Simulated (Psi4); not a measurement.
# Run report: CH4Ga, property calculation

System: CH4Ga, multiplicity 2, SMILES [CH3][GaH].
Method: TPSS/STO-3G, UKS (Psi4 1.11).

The run did not end well. The geometry comes from this level: PBE0-D4/def2-TZVP.

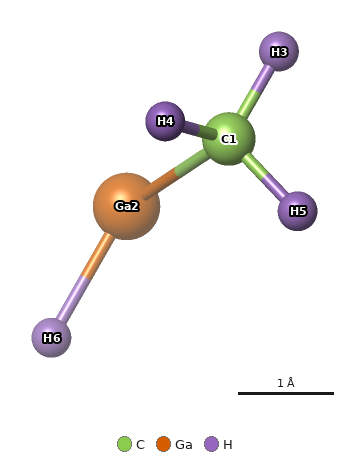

The structure as given in the input (ball-and-stick view, seen at a tilt; atoms are numbered from 1 in the order of the input). Sticks mark near contacts. Bond lengths as drawn: C–Ga 1.99 Å, C–H 1.09 Å and Ga–H 1.60 Å.

### Input file (calc.in)
```
memory 1600 MB

molecule {
  0 2
  C     -0.05536898    -0.79047244    -0.97887813
  Ga     1.29578520     0.70411195     2.19605073
  H      1.08602560    -2.34911855    -1.68733646
  H     -1.97740942    -1.46567158    -0.62115298
  H     -0.16194953     0.68918312    -2.41941636
  H     -0.10752542     3.09083605     3.42342785
  units au
  symmetry c1
}

set reference uks
set puream true
set scf_type pk
set dft_radial_points 99
set dft_spherical_points 590
set maxiter 150

e, wfn = energy("tpss/STO-3G", return_wfn=True)
oeprop(wfn, "DIPOLE", "QUADRUPOLE", "MULLIKEN_CHARGES", "LOWDIN_CHARGES")
```

Hardware: 1 thread of Intel Xeon @ 2.90GHz (Ice Lake), 16 GiB of memory available, shared host.

Launch command:
```bash
psi4 -i calc.in -o calc.out -n 1
```

### What the program printed
```
Psi4 1.11 release

   => Loading Basis Set <=

    Name: STO-3G
    Role: ORBITAL
    Keyword: BASIS

         ---------------------------------------------------------
                                   SCF
                              UKS Reference
                        1 Threads,   1525 MiB Core
         ---------------------------------------------------------

  ==> Geometry <==

    Molecular point group: c1
    Full point group: C1

    Geometry (in Bohr), charge = 0, multiplicity = 2:

       Center              X                  Y                   Z               Mass
    ------------   -----------------  -----------------  -----------------  -----------------
         C           -1.085048675343    -1.249653739543    -2.606796237161    12.000000000000
         GA           0.266105504657     0.244930650457     0.568132622839    68.925573500000
         H            0.056345904657    -2.808299849543    -3.315254567161     1.007825032230
         H           -3.007089115343    -1.924852879543    -2.249071087161     1.007825032230
         H           -1.191629225343     0.230001820457    -4.047334467161     1.007825032230
         H           -1.137205115343     2.631654750457     1.795509742839     1.007825032230

  Running in c1 symmetry.

  Rotational constants: A =      3.32114  B =      0.30148  C =      0.29146 [cm^-1]
  Rotational constants: A =  99565.14471  B =   9038.24458  C =   8737.76387 [MHz]
  Nuclear repulsion =   89.871001885514261

  Charge       = 0
  Multiplicity = 2
  Electrons    = 41
  Nalpha       = 21
  Nbeta        = 20

  ==> Algorithm <==

  SCF Algorithm Type is PK.
  DIIS enabled.
  MOM disabled.
  Fractional occupation disabled.
  Guess Type is SAD.
  Energy threshold   = 1.00e-06
  Density threshold  = 1.00e-06
  Integral threshold = 1.00e-12

  ==> Primary Basis <==

  Basis Set: STO-3G
    Blend: STO-3G
    Number of shells: 15
    Number of basis functions: 27
    Number of Cartesian functions: 28
    Spherical Harmonics?: true
    Max angular momentum: 2

  ==> DFT Potential <==

   => LibXC <=

    Version 7.1.2

   => Composite Functional: TPSS <=

    TPSS Meta-GGA XC Functional

    Deriv               =              1
    GGA                 =           TRUE
    Meta                =           TRUE

    Exchange Hybrid     =          FALSE
    MP2 Hybrid          =          FALSE

   => Exchange Functionals <=

    1.0000   XC_MGGA_X_TPSS

   => Correlation Functionals <=

    1.0000   XC_MGGA_C_TPSS

   => LibXC Density Thresholds  <==

    XC_MGGA_C_TPSS:  1.00E-15
    XC_MGGA_X_TPSS:  1.00E-15

   => Molecular Quadrature <=

    Radial Scheme          =       TREUTLER
    Pruning Scheme         =           NONE
    Nuclear Scheme         =       TREUTLER

    Blocking Scheme        =         OCTREE
    BS radius alpha        =              1
    Pruning alpha          =              1
    Radial Points          =             99
    Spherical Points       =            590
    Total Points           =         329696
    Total Blocks           =           2439
    Max Points             =            256
    Max Functions          =             27
    Weights Tolerance      =       1.00E-15

  ==> Integral Setup <==

  Using in-core PK algorithm.
   Calculation information:
      Number of atoms:                   6
      Number of AO shells:              15
      Number of primitives:             45
      Number of atomic orbitals:        28
      Number of basis functions:        27

      Integral cutoff                 1.00e-12
      Number of threads:                 1

  Performing in-core PK
  Using 143262 doubles for integral storage.
  We computed 6897 shell quartets total.
  Whereas there are 7260 unique shell quartets.

  ==> DiskJK: Disk-Based J/K Matrices <==

    J tasked:                  Yes
    K tasked:                   No
    wK tasked:                  No
    Memory [MiB]:              704
    Schwarz Cutoff:          1E-12

  Cached 100.0% of DFT collocation blocks in 0.430 [GiB].

  Minimum eigenvalue in the overlap matrix is 2.3523586271E-01.
  Reciprocal condition number of the overlap matrix is 1.0034477032E-01.
    Using symmetric orthogonalization.

  ==> Pre-Iterations <==

  SCF Guess: Superposition of Atomic Densities via on-the-fly atomic UHF (no occupation information).

   -------------------------
    Irrep   Nso     Nmo
   -------------------------
     A         27      27
   -------------------------
    Total      27      27
   -------------------------

  ==> Iterations <==

                        Total Energy        Delta E     RMS |[F,P]|

   @UKS iter SAD: -1939.88328404905496   -1.93988e+03   0.00000e+00
   @UKS iter   1: -1941.33663139473902   -1.45335e+00   3.19644e-02 ADIIS/DIIS
   @UKS iter   2: -1891.09641170907048    5.02402e+01   1.17373e-01 ADIIS
   @UKS iter   3: -1937.62685857576730   -4.65304e+01   9.30734e-02 ADIIS/DIIS
   @UKS iter   4: -1942.02073974979362   -4.39388e+00   1.36638e-02 ADIIS/DIIS
   @UKS iter   5: -1939.89833591013507    2.12240e+00   3.97944e-02 ADIIS/DIIS
   @UKS iter   6: -1942.10844655409028   -2.21011e+00   1.22355e-02 ADIIS/DIIS
   @UKS iter   7: -1942.22908637004389   -1.20640e-01   3.26945e-03 ADIIS/DIIS
   @UKS iter   8: -1942.17390328237184    5.51831e-02   7.84613e-03 ADIIS/DIIS
   @UKS iter   9: -1942.16976029072407    4.14299e-03   8.09131e-03 ADIIS/DIIS
   @UKS iter  10: -1942.22136116519960   -5.16009e-02   4.25368e-03 ADIIS/DIIS
   @UKS iter  11: -1942.21077260323841    1.05886e-02   4.35224e-03 ADIIS/DIIS
   @UKS iter  12: -1942.23266473394096   -2.18921e-02   2.16169e-03 ADIIS/DIIS
   @UKS iter  13: -1942.23923041065495   -6.56568e-03   4.86960e-04 ADIIS/DIIS
   @UKS iter  14: -1942.23112789591846    8.10251e-03   2.14291e-03 ADIIS/DIIS
   @UKS iter  15: -1942.23116327276330   -3.53768e-05   2.13657e-03 ADIIS/DIIS
   @UKS iter  16: -1942.22600753122128    5.15574e-03   3.06426e-03 ADIIS/DIIS
   @UKS iter  17: -1942.22430197483936    1.70556e-03   3.20845e-03 ADIIS/DIIS
   @UKS iter  18: -1942.21965359278784    4.64838e-03   3.74510e-03 ADIIS/DIIS
   @UKS iter  19: -1942.23191379772129   -1.22602e-02   1.87060e-03 ADIIS/DIIS
   @UKS iter  20: -1942.23377149841758   -1.85770e-03   2.16762e-03 ADIIS/DIIS
   @UKS iter  21: -1942.23272827603751    1.04322e-03   1.87749e-03 ADIIS/DIIS
   @UKS iter  22: -1942.23243447988625    2.93796e-04   1.77369e-03 ADIIS/DIIS
   @UKS iter  23: -1942.23098603774065    1.44844e-03   2.24557e-03 ADIIS/DIIS
   @UKS iter  24: -1942.21587421887989    1.51118e-02   4.02936e-03 ADIIS/DIIS
   @UKS iter  25: -1942.21862487663338   -2.75066e-03   3.81288e-03 ADIIS/DIIS
   @UKS iter  26: -1942.20049099128619    1.81339e-02   4.67724e-03 ADIIS/DIIS
   @UKS iter  27: -1942.19358896545168    6.90203e-03   4.84866e-03 ADIIS/DIIS
   @UKS iter  28: -1942.21731860220348   -2.37296e-02   3.86886e-03 ADIIS/DIIS
   @UKS iter  29: -1942.19412593491006    2.31927e-02   4.90298e-03 ADIIS/DIIS
   @UKS iter  30: -1942.19706393575643   -2.93800e-03   4.85395e-03 ADIIS/DIIS
   @UKS iter  31: -1942.23834468400446   -4.12807e-02   1.22762e-03 ADIIS/DIIS
   @UKS iter  32: -1942.22592892277521    1.24158e-02   3.63385e-03 ADIIS/DIIS
   @UKS iter  33: -1942.22617466351790   -2.45741e-04   3.60273e-03 ADIIS/DIIS
   @UKS iter  34: -1942.22496429424109    1.21037e-03   3.67258e-03 ADIIS/DIIS
```

### Outcome

| quantity | value |
| --- | --- |
| outcome | stopped at the time limit |
| wall time | 90 s |
| peak memory | 0.7 GiB |

The run was cut off by its time limit, so the output is incomplete.
